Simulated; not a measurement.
Run report: Ta3Br2, single-point calculation

Ta3Br2 (R-3m, 5 atoms in the cell), computed with DFT PBE, scalar-relativistic, plane waves, PAW, spin-polarised.

The structure was made by swapping elements on the sites of another compound; it need not be a known phase. It belongs to a series of runs on one base structure; here: anti-tetradymite type (R-3m, No. 166). Figures and captions count atoms from 1; the log counts them from 0 in places.

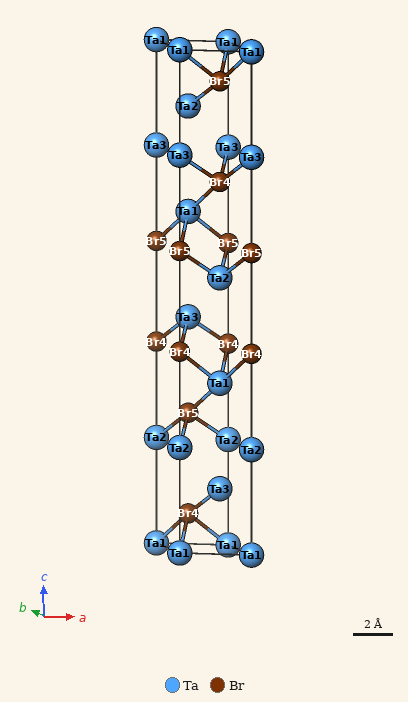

**Figure 1.** The input geometry (ball-and-stick view of the cell 3 times as large as that of the calculation, set on its symmetry axes, seen slightly off an axis; atoms are numbered from 1 in the order of the input). Near neighbours in the crystal (not all of them lie inside the picture): Ta has 6 Br at 2.82 Å; Ta has 3 Br at 2.67 Å; Br has 6 Ta at 2.67 to 2.82 Å.

### Input
```yaml
crystal:
  lattice:
    - [1.9043212297, 1.0994603746, 8.8274948772]
    - [-1.9043212297, 1.0994603746, 8.8274948772]
    - [0.0, -2.1989207491, 8.8274948772]
  atoms:
    - { symbol: Ta, position: [0.0, 0.0, 0.0], spin: 1.0 }
    - { symbol: Ta, position: [0.2095, 0.2095, 0.2095], spin: 1.0 }
    - { symbol: Ta, position: [0.7905, 0.7905, 0.7905], spin: 1.0 }
    - { symbol: Br, position: [0.4, 0.4, 0.4] }
    - { symbol: Br, position: [0.6, 0.6, 0.6] }
basis:
  ecutwfc: 420
kpoints:
  mp_grid: { grid: [6, 6, 6] }
hamiltonian:
  xc: pbe
scf:
  occupations: { method: gaussian, width: 0.1 }
  lower_state_search: "off"
output:
  forces: true
  stress: true
  eigenvalues: true
  populations: true
magnetization:
  spin_polarized: true
```

Run on 1 thread of Intel Xeon @ 2.50GHz (Skylake/Cascade Lake), 192 GiB of memory available, shared host.

Run as:
```bash
dft run input.yaml --threads 1 --pin off --max-ram 2560MiB --backend cpu --events-out ev --progress --plain --runs-dir out
```

### What the program printed
```
basis.fft_grid_basis auto: the FFT boxes are laid along the combinations [[1, 0, -1], [0, 1, -1], [0, 0, 1]] of the cell's own vectors, 3.809, 3.809 and 9.097 Å long. The dense box has 27×27×64 points. Along the cell's own vectors, as sized, it would have 64×64×64, 5.62 times as many. Of the 12 symmetry operations that the crystal satisfies within crystal.symmetry.tolerance (time reversal apart; of a slab, those that keep its plane) the dense box along the cell's own vectors carries 12, and the one as laid loses 8 of those. basis.fft_grid_basis: typed keeps the cell's own vectors: state it where this run's energies or levels are differenced outside the engine with another run's, or held beside a run that keeps those vectors.
Engine: dft, x86_64-unknown-linux-gnu
Pseudopotentials: kind: paw
Pseudopotential: Ta, paw, valence charge 13, recommended cutoff 420 eV (normal), Ta.paw
Pseudopotential: Br, paw, valence charge 7, recommended cutoff 420 eV (normal), Br.paw
Functional definition: PBE
  parameter kappa = 0.804
  parameter beta = 0.06672455060314922
  exchange = pbe_x(kappa = kappa, mu = beta*pi^2/3)
  correlation = pbe_c(beta = beta)
Crystal: 5 atoms, lattice volume = 110.894 Å³
Basis set: ecut = 420 eV, 2171 PW (Γ), FFT grids on a1−a3, a2−a3, a3, exchange–correlation on 54×54×128 points (8 copies of the dense FFT grid, shifted against one another)
Bands: 34, of which v1, the nominal top of the filled ones, is band 27 counted from 1 (26 counted from 0)
Symmetry: 12 space group operations
Space group: R-3m (ITA 166), of the structure as read, at distance tolerance 4.8e-5 Å
Magnetic group: BNS 166.97 (UNI 1327), of the structure as read, at distance tolerance 4.8e-5 Å
k-points: 32 of 216
Non-local potential: Ta, projectors of the file, l = 0: 3, l = 1: 2, l = 2: 2, l = 3: 1
Non-local potential: Br, projectors of the file, l = 0: 2, l = 1: 2, l = 2: 2
PAW form: soft (Blöchl's): semilocal exchange-correlation on the pseudo side does not see the compensation charge
PAW one-centre angular grid: Ta, 590 points (default); XC on 64 Gauss nodes
PAW one-centre angular grid: Br, 110 points (default); XC on 64 Gauss nodes
Initial density: superposition of atomic densities (chi_scale 0.1, normalization cell, long waves kept (reshape's long-wave potential 0.57 eV rms))
Starting moments: Σ|m| = 3 μB on 3 of 5 sites
Initial wavefunctions: pseudopotential atomic-orbital guess
Functional: x = pbe(κ = 0.804, μ = 0.2195149727645171), c = pbe(β = 0.06672455060314922)
SCF iter   1: F=—  HF=-35369.741319 eV  |F-HF|=—  |Δ(HF+E_count)|=         —  Δρ=6.90e-2 (↑6.90e-2 ↓6.78e-2)  dr2=1.86e2  dr2_m=5.40e-1  M=1.828 μB ∫|m|=1.830 μB  β_m=0.30  ethr=3.10e-3  ⟨swp⟩=6.1  Hψ=9517  notcnv=0
preconditioner: auto → Kerker (q_TF=auto, 2.412 Å⁻¹)  [metal: Δε(μ)=0.003 eV  Ē_g=6.404 eV  σ=0.100 eV  W_gap=0.02  n_scr=30 (ndim 8)  ℏωp=19.0 eV  f_vac=0.000  D(μ)=8.48/eV (n_scr^D=94)]
spin=Collinear: Kerker preconditioning applied to the charge; magnetization (m = ρ↑ − ρ↓) channel mixes plain (no charge-response kernel on spin).
SCF iter   2: F=—  HF=-35360.990597 eV  |F-HF|=—  |Δ(HF+E_count)|=    8.75e0  Δρ=4.11e-2 (↑3.21e-2 ↓4.11e-2)  dr2=4.35e1  dr2_m=3.24e-1  M=1.379 μB ∫|m|=1.383 μB  β_m=0.30  ethr=3.10e-3  ⟨swp⟩=6.2  Hψ=15551  notcnv=0
automatic band count: the SCF goes on with 40 bands, as 34 were too few: the levels above may hold too much charge
SCF iter   3: F=—  HF=-35357.576147 eV  |F-HF|=—  |Δ(HF+E_count)|=    3.41e0  Δρ=2.65e-2 (↑2.65e-2 ↓2.64e-2)  dr2=7.67e0  dr2_m=2.35e-1  M=1.013 μB ∫|m|=1.030 μB  β_m=0.30  ethr=3.10e-3  ⟨swp⟩=3.0  Hψ=4534  notcnv=0  defer=245
SCF iter   4: F=—  HF=-35356.180453 eV  |F-HF|=—  |Δ(HF+E_count)|=    1.40e0  Δρ=2.17e-2 (↑2.17e-2 ↓1.85e-2)  dr2=7.32e0  dr2_m=1.31e-1  M=0.917 μB ∫|m|=0.920 μB  β_m=0.30  ethr=3.10e-3  ⟨swp⟩=3.0  Hψ=5347  notcnv=0  defer=246
SCF iter   5: F=—  HF=-35355.901267 eV  |F-HF|=—  |Δ(HF+E_count)|=   2.79e-1  Δρ=1.42e-2 (↑1.42e-2 ↓9.79e-3)  dr2=1.05e0  dr2_m=7.81e-2  M=0.787 μB ∫|m|=0.791 μB  β_m=0.30  ethr=3.10e-3  ⟨swp⟩=2.0  Hψ=3272  notcnv=0  defer=236
SCF iter   6: F=—  HF=-35355.830959 eV  |F-HF|=—  |Δ(HF+E_count)|=   7.03e-2  Δρ=7.47e-3 (↑6.15e-3 ↓7.47e-3)  dr2=7.64e-2  dr2_m=4.19e-2  M=0.732 μB ∫|m|=0.739 μB  β_m=0.30  ethr=1.97e-3  ⟨swp⟩=2.2  Hψ=3475  notcnv=0  defer=239
SCF iter   7: F=—  HF=-35355.830077 eV  |F-HF|=—  |Δ(HF+E_count)|=   8.82e-4  Δρ=5.67e-3 (↑5.00e-3 ↓5.67e-3)  dr2=4.25e-2  dr2_m=2.63e-2  M=0.635 μB ∫|m|=0.642 μB  β_m=0.30  ethr=1.44e-4  ⟨swp⟩=2.1  Hψ=3492  notcnv=0  defer=229
Mixer restart at iter 7: flushing history
spin-set hold released at iteration 7 (site moments contracting): the magnetisation degrees of freedom join the quasi-Newton model from the next iteration; the mixer history was flushed
SCF iter   8: F=—  HF=-35355.834077 eV  |F-HF|=—  |Δ(HF+E_count)|=   4.00e-3  Δρ=4.34e-3 (↑3.91e-3 ↓4.34e-3)  dr2=5.08e-3  dr2_m=1.63e-2  M=0.568 μB ∫|m|=0.574 μB  β_m=0.64  ethr=8.01e-5  ⟨swp⟩=1.1  Hψ=2334  notcnv=0  defer=229
SCF iter   9: F=—  HF=-35355.843589 eV  |F-HF|=—  |Δ(HF+E_count)|=   9.51e-3  Δρ=2.20e-3 (↑2.20e-3 ↓2.18e-3)  dr2=1.11e-2  dr2_m=4.34e-3  M=0.409 μB ∫|m|=0.415 μB  β_m=0.82  ethr=9.59e-6  ⟨swp⟩=2.5  Hψ=3579  notcnv=0  defer=229
SCF iter  10: F=—  HF=-35355.849076 eV  |F-HF|=—  |Δ(HF+E_count)|=   5.49e-3  Δρ=6.98e-4 (↑6.83e-4 ↓6.98e-4)  dr2=9.19e-5  dr2_m=4.68e-4  M=0.221 μB ∫|m|=0.225 μB  β_m=0.91  ethr=9.59e-6  ⟨swp⟩=2.0  Hψ=2981  notcnv=0  defer=229
SCF iter  11: F=—  HF=-35355.850586 eV  |F-HF|=—  |Δ(HF+E_count)|=   1.51e-3  Δρ=4.05e-4 (↑4.05e-4 ↓3.35e-4)  dr2=7.33e-5  dr2_m=1.37e-4  M=0.116 μB ∫|m|=0.119 μB  β_m=0.95  ethr=1.73e-7  ⟨swp⟩=2.5  Hψ=4195  notcnv=0  defer=229
SCF iter  12: F=—  HF=-35355.851151 eV  |F-HF|=—  |Δ(HF+E_count)|=   5.65e-4  Δρ=1.68e-4 (↑1.66e-4 ↓1.68e-4)  dr2=8.14e-6  dr2_m=2.68e-5  M=0.025 μB ∫|m|=0.050 μB  β_m=0.98  ethr=1.38e-7  ⟨swp⟩=2.2  Hψ=4154  notcnv=0  defer=229
SCF iter  13: F=—  HF=-35355.851254 eV  |F-HF|=—  |Δ(HF+E_count)|=   1.03e-4  Δρ=7.44e-5 (↑4.60e-5 ↓7.44e-5)  dr2=1.05e-5  dr2_m=3.51e-6  M=0.004 μB ∫|m|=0.018 μB  β_m=0.99  ethr=1.54e-8  ⟨swp⟩=3.0  Hψ=4722  notcnv=0  defer=229
SCF iter  14: F=—  HF=-35355.851267 eV  |F-HF|=—  |Δ(HF+E_count)|=   1.36e-5  Δρ=2.34e-5 (↑1.90e-5 ↓2.34e-5)  dr2=2.28e-7  dr2_m=4.34e-7  M=0.000 μB ∫|m|=0.006 μB  β_m=0.99  ethr=1.54e-8  ⟨swp⟩=2.0  Hψ=3995  notcnv=0  defer=229
SCF iter  15: F=—  HF=-35355.851269 eV  |F-HF|=—  |Δ(HF+E_count)|=   1.99e-6  Δρ=7.64e-6 (↑7.64e-6 ↓4.60e-6)  dr2=5.99e-7  dr2_m=2.18e-8  M=-0.000 μB ∫|m|=0.001 μB  β_m=1.00  ethr=1.89e-10  ⟨swp⟩=12.7  Hψ=13669  notcnv=0
iter 16 did not close the SCF: its close was put off for a magnetic moment that had not settled (scf_convergence_deferred on its scf_iter line)
SCF iter  16: F=-35355.851269 eV  HF=-35355.851269 eV  |F-HF|=7.63e-8  |Δ(HF+E_count)|=   6.71e-8  Δρ=2.68e-6 (↑2.68e-6 ↓1.65e-6)  dr2=8.52e-8  dr2_m=2.48e-9  M=-0.000 μB ∫|m|=0.000 μB  β_m=1.00  ethr=1.89e-10  ⟨swp⟩=2.5  Hψ=7696  notcnv=0
iter 17 did not close the SCF: its close was put off for a magnetic moment that had not settled (scf_convergence_deferred on its scf_iter line)
SCF iter  17: F=-35355.851269 eV  HF=-35355.851269 eV  |F-HF|=8.00e-11  |Δ(HF+E_count)|=   6.19e-9  Δρ=3.98e-7 (↑3.52e-7 ↓3.98e-7)  dr2=3.68e-10  dr2_m=1.08e-10  M=-0.000 μB ∫|m|=0.000 μB  β_m=1.00  ethr=1.61e-10  ⟨swp⟩=2.0  Hψ=6978  notcnv=0
SCF iter  18: F=-35355.851269 eV  HF=-35355.851269 eV  |F-HF|=6.55e-11  |Δ(HF+E_count)|=  3.27e-10  Δρ=1.50e-7 (↑1.50e-7 ↓1.22e-7)  dr2=9.07e-11  dr2_m=1.47e-11  M=-0.000 μB ∫|m|=0.000 μB  ethr=1.00e-12  ⟨swp⟩=1.0  Hψ=6397  notcnv=0
WARN: the starting moments were not kept: the SCF closed with an absolute magnetisation of 1.7e-5 μB, where they sum to 3 μB in size (3 sites). That is at most 0.1 of that sum. Measured as dr2_m measures the in/out step, that magnetisation stands 3.0e-11 eV from none, at or under the dr2_threshold of 1.0e-7 eV: it is no larger than a step whose dr2_m would equal this threshold. The system may hold no moment; this SCF shows only that its start led to no more than that. To try another start: raise the starting moments (crystal.atoms[].spin, magnetization.per_species, magnetization.initial_magnetization, or on a non-collinear deck that types none of these the spinor_matrix: blocks that start its atoms; where the total moment is fixed, keep their sum and leave initial_magnetization as it is; typed ones take the place of any that the run laid by itself, positive ones on a crystal's lanthanoids without a Hubbard term where scf.initial_density.shell_occupations: [] is typed) or, if the notice of its spin-set hold's release reads "site moments contracting" or "site moments show no strong build", lengthen the hold (scf.mixing.spin_hold: { on: { confirm: 4 } }). Each may lead to a state that holds a moment. A second SCF, from the converged charge density, with the starting moments and any scf.initial_density.shell_occupations laid on it anew, would have followed, and was not run: the deck does not ask for one (magnetization.retry_lost_moments is false, the default). To let it run, set magnetization.retry_lost_moments: true and run the deck again, where that key's refused combinations let it; where memory then withholds it, that run's warning says so.
SCF 1 converged in 18 iterations: F = -35355.851269 eV  dr2 = 9.07e-11
  greatest PAW one-centre occupation: 0.999 electrons in one spin orbital (limit 2), on the Ta atom at site 2 (counted from 0), in its partial waves of l = 0
```

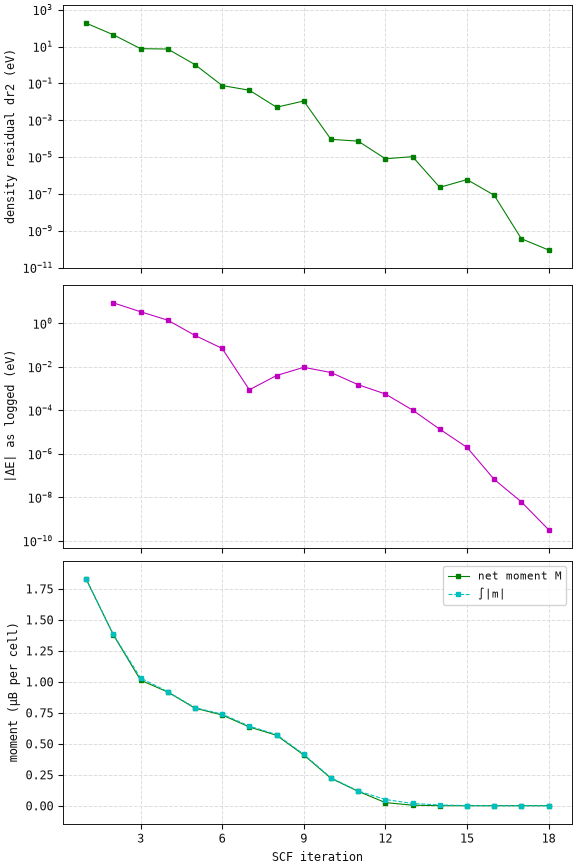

**Figure 2.** Convergence of the self-consistent field: density residual dr2, size of the energy change and magnetic moment against the SCF iteration. The residual falls unevenly and jumps up by a factor of two or more 2 times on the way down. The net moment goes from 1.8 to 0.0 μB per cell, and ∫|m| falls to zero.

```
SCF converged after 18 iterations
Magnetization: -0.0000 μB (26.5000 up, 26.5000 down)
Absolute magnetization: 0.0000 μB (∫|ρ↑−ρ↓|, with the PAW one-centre terms)
Spin contamination: 0.0000 ħ² per cell (⟨S²⟩ above its minimum at these occupations)
Per-site moments (μB) at R_I (Å): [(-4.917845798781002e-6, 1.163238231502337), (-1.7195425975066153e-6, 1.1012430703463996), (-1.7195425973708345e-6, 1.1012430703463991), (-1.1429948725648512e-8, 1.1012430703463991), (-1.1429948660571763e-8, 1.1012430703463996)]
Free energy (F): -35355.851269 eV
Harris-Foulkes:  -35355.851269 eV  (|F-HF|=6.55e-11)
Internal energy: -35355.818827 eV  (E = F + TS)
E sigma→0 (E₀):  -35355.835048 eV
Entropy (-TS):   -0.032442 eV (-6.488 meV/atom)
Fermi energy:    13.481792 eV
--- Per-component energies (eV) ---
  E_band       = -517.676566
  E_kinetic    = 1354.745231
  E_local      = -2614.608484  (includes V_loc(G=0)·N_el)
  E_nonlocal   = 182.665632
  E_hartree    = 864.265853
  E_xc         = -1176.363214
  E_vxc        = -809.506955  (∫ρ·V_xc dr)
  E_paw        = -29681.917330  (= ΣΔE_a)
  E_vpaw       = -359.504119  (= ΣTr[D̂ρ^β])
  E_aug_tail   = 0.000432  (compensation charges beyond the density's cutoff)
  E_ewald      = -4284.606947
  E_smearing   = -0.032442  (= −TS)
  E_closure    = 0.000000  (closes the sum)
  Σ components = -35355.851269   (vs F -35355.851269, Δ=0.00e0)
--- Forces (eV/Å), atoms counted from 1 ---
  atom   1  Ta     0.00000000     0.00000000     0.00000000
  atom   2  Ta     0.00000000    -0.00000000    -3.40684120
  atom   3  Ta     0.00000000     0.00000000     3.40684120
  atom   4  Br     0.00000000    -0.00000000    -0.62859689
  atom   5  Br     0.00000000     0.00000000     0.62859689
  max |Σ_I F_I| component: 5.78e-19 eV/Å
--- Stress (GPa, compression-positive) ---
      -10.432574       0.000000       0.000000
        0.000000     -10.432574       0.000000
        0.000000       0.000000      -7.737818
  P = ⅓ Tr σ = -9.5343 GPa (-95.343 kbar)
--- Band table (eV; the first three rows and the last of 64) ---
  k-point 0 ↑: bands = ["-55.6161", "-55.3962", "-55.3779", "-22.1428", "-22.0787", "-22.0787", "-21.8930", "-21.8930", "-21.8704", "-21.8255", "-21.8255", "-21.6778", "-5.4902", "-5.2041", "4.6053", "6.3488", "6.8619", "6.8619", "7.4120", "7.4120", "9.5087", "11.9597", "12.3051", "12.3051", "12.3287", "12.5979", "12.5979", "12.7583", "12.7583", "13.9658", "14.4204", "14.4866", "14.5258", "14.5258", "15.3738", "15.3738", "15.3929", "15.3929", "19.6750", "20.4619"]
  k-point 1 ↑: bands = ["-55.6157", "-55.3947", "-55.3785", "-22.1395", "-22.0955", "-22.0827", "-21.9144", "-21.9006", "-21.8838", "-21.8258", "-21.8167", "-21.6787", "-5.3630", "-5.1509", "4.9351", "6.1512", "6.3807", "6.6176", "6.8353", "7.2060", "10.2188", "11.3664", "11.8271", "12.5157", "12.8361", "12.8477", "13.1840", "13.4385", "13.4715", "13.5117", "13.6641", "14.3230", "14.3501", "14.6266", "14.6405", "16.2654", "16.8244", "17.3202", "18.8323", "19.6392"]
  k-point 2 ↑: bands = ["-55.6149", "-55.3911", "-55.3805", "-22.1333", "-22.1280", "-22.0906", "-21.9531", "-21.9208", "-21.9148", "-21.8273", "-21.7830", "-21.6907", "-5.1064", "-5.0306", "5.0000", "5.5454", "5.8456", "6.3855", "6.6803", "6.9480", "10.7361", "10.9167", "11.7024", "12.2841", "13.1045", "13.3927", "13.5592", "13.7841", "13.8420", "13.9569", "14.2822", "14.8296", "14.9788", "14.9991", "15.6433", "16.6050", "17.0252", "17.3146", "18.6339", "19.0656"]
  k-point 31 ↓: bands = ["-55.6161", "-55.3962", "-55.3779", "-22.1438", "-22.0787", "-22.0787", "-21.8930", "-21.8930", "-21.8676", "-21.8256", "-21.8256", "-21.6795", "-5.4666", "-5.2301", "4.8580", "5.8387", "6.9173", "6.9173", "7.3323", "7.3323", "10.6627", "11.1819", "12.1802", "12.1802", "12.3087", "13.0249", "13.0249", "13.3825", "13.4433", "13.4433", "13.5809", "13.6401", "13.6401", "14.0201", "14.0201", "16.2806", "17.0795", "17.0795", "18.5654", "19.9400"]
--- Löwdin populations: 5 sites ---
  site symbol       q [e]    m [muB]
     0     Ta     13.0738    -0.0000
     1     Ta     12.9107    -0.0000
     2     Ta     12.9107    -0.0000
     3     Br      6.7552     0.0000
     4     Br      6.7552     0.0000
  spilling = 0.011217 (of n_electrons = 53.000000)
```

### File populations.tsv
```
# site	symbol	l	j	q_up	q_dn
# orbitals = lowdin
# n_electrons = 53.000000
# spilling = 0.011217
0	Ta	0_5S	-	0.996272	0.996272
0	Ta	0_6S	-	0.420666	0.420666
0	Ta	1_5P	-	2.998496	2.998496
0	Ta	2_5D	-	2.121469	2.121476
1	Ta	0_5S	-	0.992310	0.992310
1	Ta	0_6S	-	0.437313	0.437313
1	Ta	1_5P	-	2.996482	2.996482
1	Ta	2_5D	-	2.029224	2.029226
2	Ta	0_5S	-	0.992310	0.992310
2	Ta	0_6S	-	0.437313	0.437313
2	Ta	1_5P	-	2.996482	2.996482
2	Ta	2_5D	-	2.029224	2.029226
3	Br	0_4S	-	0.898982	0.898983
3	Br	1_4P	-	2.478614	2.478614
4	Br	0_4S	-	0.898982	0.898983
4	Br	1_4P	-	2.478614	2.478614
```

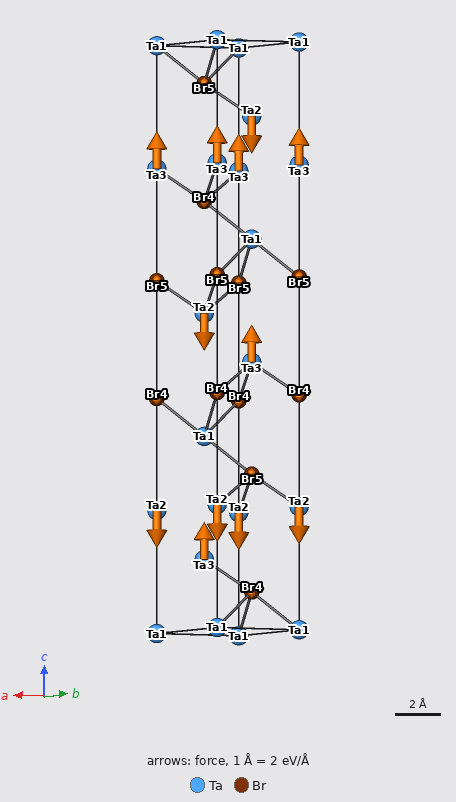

**Figure 3.** Forces on the atoms as orange arrows (ball-and-stick view of the cell 3 times as large as that of the calculation, set on its symmetry axes, seen at an oblique angle; atoms are numbered from 1 in the order of the input). The largest act on Ta2, Ta3 (3.41 eV/Å). The geometry is not a stationary point of this energy.

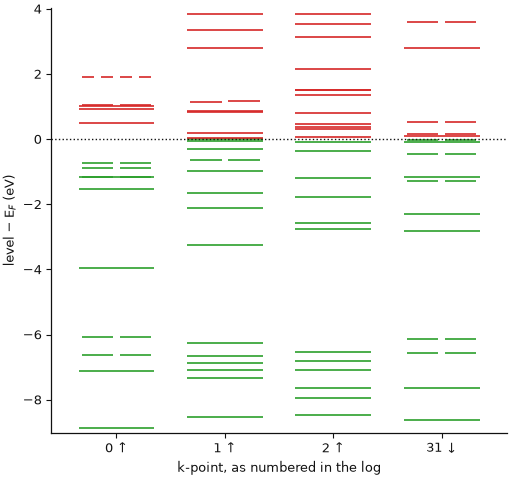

**Figure 4.** Kohn–Sham levels near the Fermi level (dotted) at the few k-points that the log prints; levels within 0.02 eV of each other stand side by side. The system is metallic on the full mesh.

### Key numbers

| quantity | value |
| --- | --- |
| outcome | converged |
| space group (tolerance 0.01 Å) | R-3m (166) |
| electrons treated | 53 |
| free energy | −35355.8513 eV |
| Fermi energy | 13.482 eV |
| gap on the k-point mesh | none (metallic) |
| net moment of the cell | 0.00 μB |
| integrated absolute moment | 0.00 μB |
| pressure | −9.53 GPa |
| largest force (length of the vector) | 3.407 eV/Å |
| wall time | 47 s |
| peak memory | 0.57 GiB |

Warnings of the run: some starting moments were not kept. Spin–orbit coupling is left out, which matters for Ta. The cell is under a tension of 9.5 GPa at this level, so it is not at its equilibrium volume.
